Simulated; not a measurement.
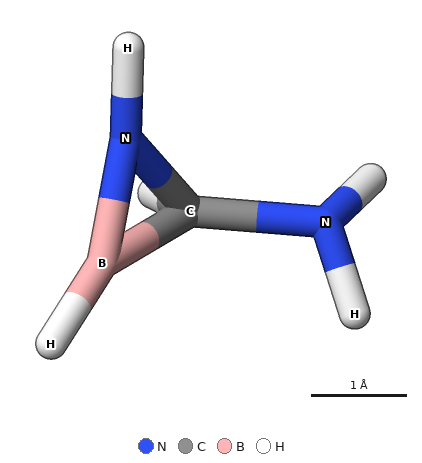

Fig. 1: The starting structure (stick view, seen at a tilt). Bond lengths as drawn: B–C 1.56 Å, B–H 1.18 Å, B–N 1.34 Å, C–H 1.09 Å, C–N 1.43 to 1.47 Å and H–N 1.00 to 1.01 Å.

**Geometry relaxation, with input and output: CH$_{5}$BN$_{2}$**

The run: geometry relaxation of CH$_{5}$BN$_{2}$. Method and program: HF/6-31G*, RHF.

The geometry comes from this level: PBE0-D4/def2-TZVP.

## Output
```
The last accepted step is kept in runs//last_step.txt (removed where the run ends without a failure and the disk answers)
Functional definition: HF
  name "HF"
  exchange = exact_x
  correlation = 0
818 factors; integrals over basis functions are off by at most 3.1e-4 eV
mean field evaluation 1: about -4740.4223 eV, gradient 3.5e1 eV
mean field evaluation 2: about -4740.4217 eV, gradient 3.5e1 eV
mean field evaluation 4: about -4743.2407 eV, gradient 3.5e0 eV
mean field evaluation 8: about -4743.2774 eV, gradient 6.1e-2 eV
mean field -4743.27746840 eV, -174.3122318548 hartree, gradient 3.9e-5 eV, S^2 0.000000; 0 other end points of the search recorded, 0 dependent functions left out
the calculation of the forces begins
reference -4743.27746840 eV, -174.3122318548 hartree; 15, 15 occupied and 55, 55 virtual orbitals, 818 factors
relax step   1: F+E_penalty+E_count = -4743.27746840 eV  Δ(F+E_penalty+E_count) = +0.000e0 eV  max|allowed force component| = 5.426e-1 eV/Å  Δτ_max = 0.0000 Å  (26 SCF iters, accepted)
these checks for a lower state are left out or cut short: starts, cluster_reference, orbital_swaps, neighbouring_geometries, increment
818 factors; integrals over basis functions are off by at most 3.1e-4 eV
mean field -4743.29300507 eV, -174.3128028168 hartree, gradient 3.2e-5 eV, S^2 0.000000; 0 other end points of the search recorded, 0 dependent functions left out
[... from here on the field's lines of each further geometry are left out, up to the last ...]
relax step   2: F+E_penalty+E_count = -4743.29300507 eV  Δ(F+E_penalty+E_count) = -1.554e-2 eV  max|allowed force component| = 1.329e-1 eV/Å  Δτ_max = 0.0335 Å  (24 SCF iters, accepted)
relax step   3: F+E_penalty+E_count = -4743.29674857 eV  Δ(F+E_penalty+E_count) = -3.744e-3 eV  max|allowed force component| = 7.350e-2 eV/Å  Δτ_max = 0.0312 Å  (24 SCF iters, accepted)
relax step   4: F+E_penalty+E_count = -4743.29926374 eV  Δ(F+E_penalty+E_count) = -2.515e-3 eV  max|allowed force component| = 9.605e-2 eV/Å  Δτ_max = 0.0532 Å  (23 SCF iters, accepted)
relax step   5: F+E_penalty+E_count = -4743.29993803 eV  Δ(F+E_penalty+E_count) = -6.743e-4 eV  max|allowed force component| = 2.770e-1 eV/Å  Δτ_max = 0.1004 Å  (24 SCF iters, accepted)
relax step   6: F+E_penalty+E_count = -4743.29809764 eV  Δ(F+E_penalty+E_count) = +1.840e-3 eV  max|allowed force component| = 3.033e-1 eV/Å  Δτ_max = 0.0279 Å  (25 SCF iters, rejected (line search))
relax step   7: F+E_penalty+E_count = -4743.30234446 eV  Δ(F+E_penalty+E_count) = -2.406e-3 eV  max|allowed force component| = 3.447e-2 eV/Å  Δτ_max = 0.0136 Å  (24 SCF iters, accepted)
relax step   8: F+E_penalty+E_count = -4743.30240111 eV  Δ(F+E_penalty+E_count) = -5.664e-5 eV  max|allowed force component| = 1.133e-2 eV/Å  Δτ_max = 0.0036 Å  (25 SCF iters, accepted)
relax step   9: F+E_penalty+E_count = -4743.30243780 eV  Δ(F+E_penalty+E_count) = -3.669e-5 eV  max|allowed force component| = 1.483e-2 eV/Å  Δτ_max = 0.0025 Å  (26 SCF iters, accepted)
relax step  10: F+E_penalty+E_count = -4743.30248725 eV  Δ(F+E_penalty+E_count) = -4.945e-5 eV  max|allowed force component| = 1.576e-2 eV/Å  Δτ_max = 0.0059 Å  (25 SCF iters, accepted)
relax step  11: F+E_penalty+E_count = -4743.30250367 eV  Δ(F+E_penalty+E_count) = -1.642e-5 eV  max|allowed force component| = 9.090e-3 eV/Å  Δτ_max = 0.0030 Å  (25 SCF iters, accepted)
relax step  12: F+E_penalty+E_count = -4743.30250913 eV  Δ(F+E_penalty+E_count) = -5.461e-6 eV  max|allowed force component| = 3.014e-3 eV/Å  Δτ_max = 0.0010 Å  (18 SCF iters, accepted)
the calculation of the forces begins
reference -4743.30250964 eV, -174.3131521035 hartree; 15, 15 occupied and 55, 55 virtual orbitals, 818 factors
relax step  13: F+E_penalty+E_count = -4743.30250964 eV  Δ(F+E_penalty+E_count) = -5.107e-7 eV  max|allowed force component| = 1.057e-3 eV/Å  Δτ_max = 0.0002 Å  (16 SCF iters, accepted)
```

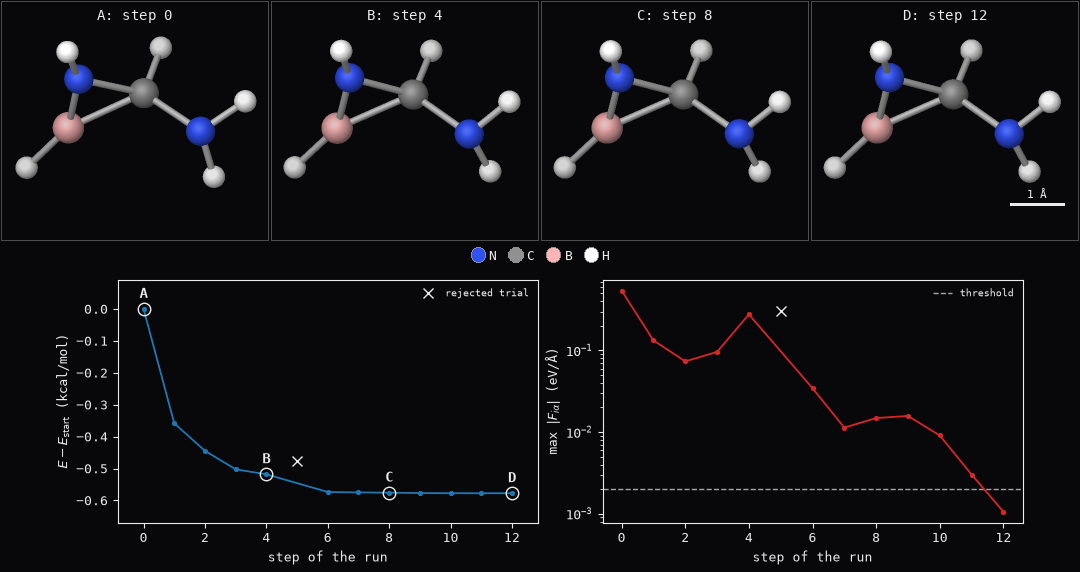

Fig. 2: Frames of the relaxation (ball-and-stick view, seen at a tilt) above the curves, on which the letters mark them (the first geometry is step 0 here and step 1 in the log).

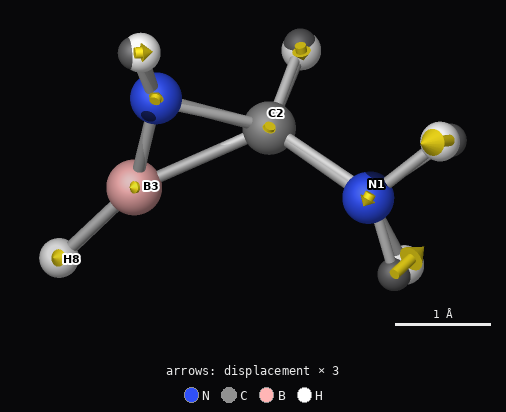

Fig. 3: Start (faint) and end (solid) with the displacements as yellow arrows, magnified 3 times (ball-and-stick view, seen at a tilt). The two geometries are laid on each other by the best rigid fit. After 12 geometry steps the energy has fallen by 0.58 kcal/mol. Largest force component: 0.54 eV/Å at the start, 0.0011 eV/Å at the end. The line search rejected the trial step at point 5 (counted from 0) and went back. The largest move after the best rigid fit is that of H6, 0.19 Å. Largest moves by element: H 0.19 Å, N 0.05 Å, C 0.03 Å, B 0.03 Å. Distances before and after: N4–H9 1.004 → 0.992 Å, C2–N4 1.467 → 1.456 Å, N1–H5 1.010 → 1.001 Å, C2–H7 1.092 → 1.084 Å. (Atoms are counted from 1 in the order of the input.)

```
818 factors; integrals over basis functions are off by at most 3.2e-4 eV
mean field -4743.30250964 eV, -174.3131521035 hartree, gradient 2.2e-5 eV, S^2 0.000000; 1 other end points of the search recorded, 0 dependent functions left out
the calculation of the forces begins
reference -4743.30250964 eV, -174.3131521035 hartree; 15, 15 occupied and 55, 55 virtual orbitals, 818 factors
Total energy: -4743.30250964 eV, -174.3131521035 hartree
Atom 0 at     0.191622     1.174204    -0.644211 Å, force     0.000039     0.000389     0.000044 eV/Å
Atom 1 at    -0.345010    -0.098166    -0.239685 Å, force     0.000244    -0.000855    -0.000719 eV/Å
Atom 2 at     0.602563    -1.197507     0.329998 Å, force    -0.000096     0.000340    -0.000208 eV/Å
Atom 3 at    -0.169242    -0.480589     1.154110 Å, force    -0.000492     0.000201     0.001057 eV/Å
Atom 4 at     0.642079     1.108127    -1.535478 Å, force    -0.000119    -0.000090     0.000037 eV/Å
Atom 5 at    -0.519476     1.876447    -0.716311 Å, force     0.000147    -0.000101     0.000052 eV/Å
Atom 6 at    -1.326849    -0.331250    -0.634447 Å, force     0.000256     0.000091     0.000307 eV/Å
Atom 7 at     1.430411    -2.032483     0.248425 Å, force     0.000030    -0.000016    -0.000302 eV/Å
Atom 8 at    -0.417599    -0.064982     2.020300 Å, force    -0.000009     0.000042    -0.000268 eV/Å
Dipole moment:    -0.222038     0.076179    -0.063828 e Å
```

## Trajectory as extended XYZ (Å, eV, eV/Å), 13 frames, from step=1 to step=13
```
9
Properties=species:S:1:pos:R:3:forces:R:3 step=1 energy=-4743.27747
N     0.1429    1.1944   -0.6406   -0.0027   0.4034  -0.4668
C    -0.3642   -0.0772   -0.2223   -0.1790  -0.3187   0.1412
B     0.5912   -1.1941    0.3032   -0.0190   0.1011   0.2689
N    -0.1305   -0.4699    1.1715   -0.1268   0.0333   0.1010
H     0.7840    1.1174   -1.4170   -0.3898   0.0397   0.3234
H    -0.5899    1.8426   -0.8924    0.3726  -0.3034   0.0995
H    -1.3664   -0.3172   -0.5827    0.2913   0.1264   0.1046
H     1.4142   -2.0390    0.1947   -0.1087   0.0872  -0.0291
H    -0.3928   -0.1032    2.0683    0.1621  -0.1692  -0.5426
9
Properties=species:S:1:pos:R:3:forces:R:3 step=2 energy=-4743.29301
N     0.1494    1.1946   -0.6421    0.0822   0.1329  -0.1143
C    -0.3557   -0.0807   -0.2242   -0.1050  -0.1214   0.1177
B     0.5952   -1.1953    0.3111   -0.0004   0.0498   0.1064
N    -0.1350   -0.4725    1.1676   -0.0222  -0.0266  -0.0814
H     0.7564    1.1183   -1.4359   -0.1059   0.0002   0.0656
H    -0.5802    1.8430   -0.8695    0.0614  -0.0600   0.0404
H    -1.3540   -0.3104   -0.5812    0.0814   0.0092  -0.0145
H     1.4131   -2.0400    0.2052   -0.0312   0.0189  -0.0210
H    -0.4006   -0.1031    2.0515    0.0397  -0.0030  -0.0989
9
Properties=species:S:1:pos:R:3:forces:R:3 step=3 energy=-4743.29675
N     0.1575    1.1931   -0.6419    0.0735  -0.0042   0.0285
C    -0.3523   -0.0834   -0.2242    0.0012  -0.0246   0.0248
B     0.5964   -1.1958    0.3173    0.0480   0.0148   0.0035
N    -0.1395   -0.4732    1.1657   -0.0479  -0.0143  -0.0693
H     0.7327    1.1156   -1.4560   -0.0174  -0.0078  -0.0262
H    -0.5708    1.8491   -0.8406   -0.0285   0.0204   0.0172
H    -1.3431   -0.3152   -0.5927   -0.0277  -0.0123  -0.0141
H     1.4126   -2.0398    0.2117    0.0018  -0.0113  -0.0060
H    -0.4048   -0.0966    2.0434   -0.0030   0.0394   0.0416
9
Properties=species:S:1:pos:R:3:forces:R:3 step=4 energy=-4743.29926
N     0.1694    1.1860   -0.6396    0.0596  -0.0085   0.0165
C    -0.3466   -0.0908   -0.2325   -0.0207   0.0281   0.0521
B     0.6029   -1.1947    0.3226   -0.0023  -0.0208   0.0006
N    -0.1452   -0.4694    1.1586   -0.0224  -0.0862   0.0238
H     0.6993    1.1152   -1.4829    0.0349   0.0026  -0.0960
H    -0.5566    1.8561   -0.7898   -0.0625   0.0744  -0.0034
H    -1.3349   -0.3244   -0.6081   -0.0141  -0.0113  -0.0253
H     1.4127   -2.0449    0.2242    0.0290  -0.0007   0.0068
H    -0.4125   -0.0794    2.0302   -0.0016   0.0223   0.0250
9
Properties=species:S:1:pos:R:3:forces:R:3 step=5 energy=-4743.29994
N     0.1971    1.1741   -0.6463   -0.0682   0.1115  -0.2430
C    -0.3399   -0.0982   -0.2381    0.0294   0.0271  -0.0554
B     0.6095   -1.1939    0.3348   -0.0308  -0.0450  -0.0511
N    -0.1628   -0.4742    1.1545   -0.0225   0.0177   0.0751
H     0.6319    1.1055   -1.5525   -0.1656   0.0572   0.2770
H    -0.5186    1.8812   -0.7003    0.2078  -0.1647  -0.0358
H    -1.3207   -0.3347   -0.6346    0.0056   0.0017   0.0036
H     1.4258   -2.0388    0.2472    0.0269   0.0057   0.0253
H    -0.4338   -0.0672    2.0180    0.0175  -0.0111   0.0042
9
Properties=species:S:1:pos:R:3:forces:R:3 step=6 energy=-4743.29810 accepted=F
N     0.1854    1.1683   -0.6514    0.3033   0.0818  -0.1718
C    -0.3448   -0.1022   -0.2389   -0.1385   0.0927  -0.0771
B     0.6084   -1.1937    0.3339   -0.0154  -0.0231  -0.0051
N    -0.1644   -0.4761    1.1554    0.0093  -0.0079   0.0437
H     0.6296    1.1125   -1.5491   -0.0344  -0.0809   0.1279
H    -0.4972    1.8976   -0.7074   -0.1840  -0.0755   0.0837
H    -1.3260   -0.3460   -0.6318    0.0251   0.0168   0.0108
H     1.4295   -2.0340    0.2503    0.0290  -0.0050   0.0070
H    -0.4319   -0.0727    2.0219    0.0056   0.0011  -0.0192
9
Properties=species:S:1:pos:R:3:forces:R:3 step=7 energy=-4743.30234
N     0.1930    1.1742   -0.6466    0.0022   0.0345  -0.0217
C    -0.3422   -0.0970   -0.2386   -0.0026  -0.0123  -0.0006
B     0.6042   -1.1970    0.3316    0.0185   0.0069  -0.0117
N    -0.1627   -0.4756    1.1553   -0.0279  -0.0077   0.0000
H     0.6368    1.1076   -1.5414   -0.0044  -0.0002   0.0123
H    -0.5174    1.8783   -0.7135    0.0114  -0.0168   0.0018
H    -1.3240   -0.3320   -0.6325   -0.0056   0.0003   0.0067
H     1.4288   -2.0348    0.2472   -0.0020  -0.0059   0.0078
H    -0.4279   -0.0699    2.0211    0.0103   0.0012   0.0055
9
Properties=species:S:1:pos:R:3:forces:R:3 step=8 energy=-4743.30240
N     0.1925    1.1754   -0.6469   -0.0026  -0.0106   0.0108
C    -0.3423   -0.0968   -0.2387    0.0003   0.0113  -0.0015
B     0.6050   -1.1965    0.3310    0.0017  -0.0055  -0.0055
N    -0.1631   -0.4766    1.1551   -0.0109   0.0021  -0.0008
H     0.6391    1.1086   -1.5399    0.0031  -0.0037  -0.0043
H    -0.5188    1.8776   -0.7167   -0.0061   0.0038   0.0008
H    -1.3252   -0.3311   -0.6304    0.0034  -0.0006  -0.0064
H     1.4284   -2.0357    0.2478    0.0015   0.0009   0.0027
H    -0.4270   -0.0710    2.0213    0.0096   0.0023   0.0042
9
Properties=species:S:1:pos:R:3:forces:R:3 step=9 energy=-4743.30244
N     0.1921    1.1756   -0.6462    0.0005  -0.0148   0.0077
C    -0.3427   -0.0969   -0.2389    0.0031   0.0070   0.0002
B     0.6044   -1.1969    0.3306    0.0049  -0.0008   0.0007
N    -0.1637   -0.4771    1.1550   -0.0142  -0.0002  -0.0047
H     0.6396    1.1087   -1.5387    0.0031  -0.0005  -0.0048
H    -0.5195    1.8773   -0.7168   -0.0067   0.0058  -0.0003
H    -1.3251   -0.3314   -0.6318    0.0012   0.0016  -0.0001
H     1.4282   -2.0358    0.2483    0.0005   0.0011  -0.0001
H    -0.4248   -0.0697    2.0213    0.0077   0.0008   0.0013
9
Properties=species:S:1:pos:R:3:forces:R:3 step=10 energy=-4743.30249
N     0.1917    1.1750   -0.6449   -0.0002   0.0047   0.0070
C    -0.3439   -0.0972   -0.2388   -0.0003  -0.0156  -0.0158
B     0.6035   -1.1974    0.3303   -0.0153   0.0148   0.0081
N    -0.1676   -0.4794    1.1546    0.0096  -0.0064  -0.0058
H     0.6411    1.1087   -1.5367    0.0015  -0.0035  -0.0010
H    -0.5200    1.8765   -0.7169   -0.0002   0.0023   0.0009
H    -1.3254   -0.3316   -0.6339    0.0000   0.0036   0.0029
H     1.4291   -2.0344    0.2481    0.0033  -0.0001   0.0011
H    -0.4199   -0.0664    2.0208    0.0017   0.0002   0.0024
9
Properties=species:S:1:pos:R:3:forces:R:3 step=11 energy=-4743.30250
N     0.1914    1.1745   -0.6441    0.0040   0.0026  -0.0062
C    -0.3445   -0.0982   -0.2399   -0.0082  -0.0018   0.0009
B     0.6027   -1.1980    0.3299   -0.0041   0.0091   0.0048
N    -0.1687   -0.4802    1.1538    0.0036  -0.0078   0.0036
H     0.6420    1.1087   -1.5353   -0.0005   0.0016   0.0009
H    -0.5202    1.8762   -0.7162    0.0016  -0.0013  -0.0001
H    -1.3265   -0.3312   -0.6343    0.0023  -0.0002  -0.0008
H     1.4300   -2.0334    0.2488    0.0006  -0.0008  -0.0011
H    -0.4177   -0.0646    2.0199    0.0007  -0.0012  -0.0020
9
Properties=species:S:1:pos:R:3:forces:R:3 step=12 energy=-4743.30251
N     0.1916    1.1743   -0.6442   -0.0005   0.0002   0.0000
C    -0.3450   -0.0981   -0.2397    0.0011  -0.0024  -0.0012
B     0.6025   -1.1975    0.3299    0.0011   0.0002  -0.0006
N    -0.1691   -0.4806    1.1541   -0.0029   0.0017   0.0030
H     0.6422    1.1081   -1.5354   -0.0004   0.0001   0.0002
H    -0.5196    1.8764   -0.7164    0.0005   0.0003  -0.0002
H    -1.3269   -0.3312   -0.6345    0.0010   0.0005   0.0012
H     1.4304   -2.0325    0.2485   -0.0001  -0.0002  -0.0011
H    -0.4175   -0.0651    2.0203    0.0003  -0.0004  -0.0012
9
Properties=species:S:1:pos:R:3:forces:R:3 step=13 energy=-4743.30251
N     0.1916    1.1742   -0.6442    0.0000   0.0004   0.0000
C    -0.3450   -0.0982   -0.2397    0.0002  -0.0009  -0.0007
B     0.6026   -1.1975    0.3300   -0.0001   0.0003  -0.0002
N    -0.1692   -0.4806    1.1541   -0.0005   0.0002   0.0011
H     0.6421    1.1081   -1.5355   -0.0001  -0.0001   0.0000
H    -0.5195    1.8764   -0.7163    0.0001  -0.0001   0.0001
H    -1.3268   -0.3312   -0.6344    0.0003   0.0001   0.0003
H     1.4304   -2.0325    0.2484    0.0000   0.0000  -0.0003
H    -0.4176   -0.0650    2.0203    0.0000   0.0000  -0.0003
```

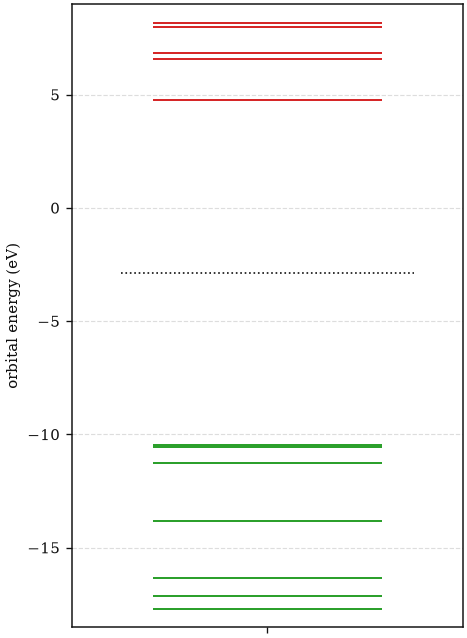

Fig. 4: Orbital energies near the frontier; the dotted line parts filled from empty levels, and levels within 0.02 eV of each other stand side by side. Highest filled −10.49 eV, lowest empty 4.76 eV, 15.25 eV apart.

The run was set up as follows.

## Input file
```yaml
crystal:
  periodic: [false, false, false]
  atoms:
    - symbol: "N"
      position_ang: [0.142900, 1.194400, -0.640600]
    - symbol: C
      position_ang: [-0.364200, -0.077200, -0.222300]
    - symbol: B
      position_ang: [0.591200, -1.194100, 0.303200]
    - symbol: "N"
      position_ang: [-0.130500, -0.469900, 1.171500]
    - symbol: H
      position_ang: [0.784000, 1.117400, -1.417000]
    - symbol: H
      position_ang: [-0.589900, 1.842600, -0.892400]
    - symbol: H
      position_ang: [-1.366400, -0.317200, -0.582700]
    - symbol: H
      position_ang: [1.414200, -2.039000, 0.194700]
    - symbol: H
      position_ang: [-0.392800, -0.103200, 2.068300]
basis:
  gaussian:
    orbitals: "6-31G*"
hamiltonian:
  xc: hf
relax:
  f_tol: 0.002
output: {orbitals: {seedname: orbitals}}
```

Run as:
```bash
dft run in.yaml --threads 1 --pin off --max-ram 3480MiB --events-out events.jsonl --progress --plain --runs-dir runs
```

## Summary

- outcome: converged
- total energy: −174.313152 hartree
- basis functions: 70
- largest force: 0.001 eV/Å
- SCF solution under orbital rotations: stable
- HOMO: −10.49 eV
- LUMO: 4.76 eV
- dipole moment: 1.17 D
- hardware: 1 thread of AMD EPYC (Zen 5), 16 GiB of memory available, shared host
- wall time: 7.5 s
- peak memory: 0.14 GiB
